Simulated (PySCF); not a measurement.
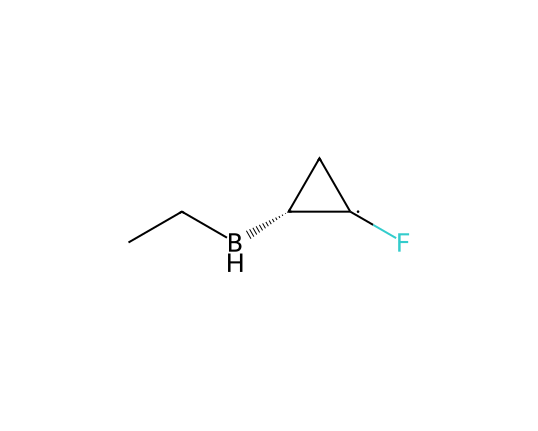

State: neutral, doublet. Computed geometry: GFN2-xTB optimisation. No frequency run is at hand to confirm it as a minimum. Properties computed with UKS B3LYP, pcH-1 on B C F H, non-relativistic (PySCF 2.14.0).

Q: Give the isotropic g value at this level.

A: 2.00384.

Q: What is the ⟨S²⟩ of the determinant?

A: 0.753.

The geometry is semi-empirical. Around B such bond lengths and angles can be off by a tenth of an ångström or more and by several degrees, and values that hang on the shape move with them.

The PySCF run behind this (16 atoms in its input) took 61 s (wall time) on one thread of Arm Neoverse V2, with a peak memory of 0.96 GiB. The host was shared with other jobs, which can slow a run.
